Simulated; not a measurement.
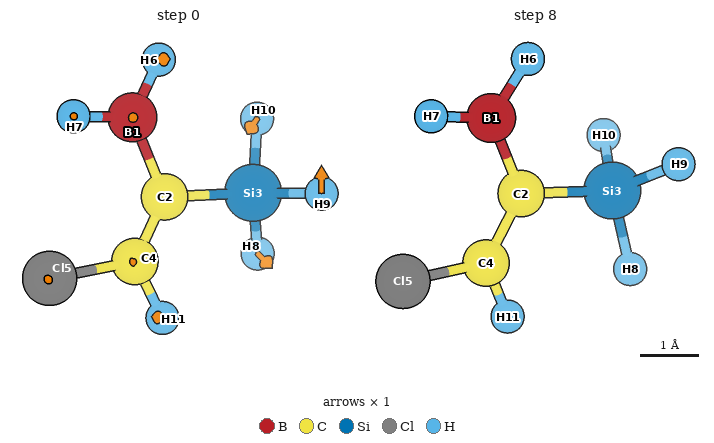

The structure of C2H6BClSi (coarse preliminary run) before (left) and after (right) a relaxation, at one scale. The orange arrows give the displacements, at their true length.

A ball-and-stick model, seen at a tilt.

The start comes from a force field.

All numbers below come from RKS PBE-D4/def2-SVP. (force threshold 0.03 eV/Å; at most 200 steps)

> What changed between the two?

After 7 accepted moves (8 points after the start) the energy has fallen by 59.4 kJ/mol. The largest force component goes from 6.7 to 0.012 eV/Å. The line search rejected the trial step at point 7 of the run, counted from 0. H8 moves most after the best rigid fit: 0.54 Å. By element the largest moves are H 0.54 Å, B 0.18 Å, Cl 0.17 Å, C 0.14 Å, Si 0.06 Å. Among the contacts that change: C2–C4 1.268 → 1.363 Å, B1–H6 1.128 → 1.219 Å, Si3–H8 1.420 → 1.507 Å, C2–Si3 1.832 → 1.891 Å. Among the angles between lasting bonds that change: C2–B1–H6 125.5° → 119.7°, H6–B1–H7 115.7° → 119.0°, B1–C2–Si3 115.7° → 118.6°. Among other motions, groups turn about C2–Si3 by about 30°. The run took 14 s on 4 threads of Arm Neoverse V1, on a shared host.
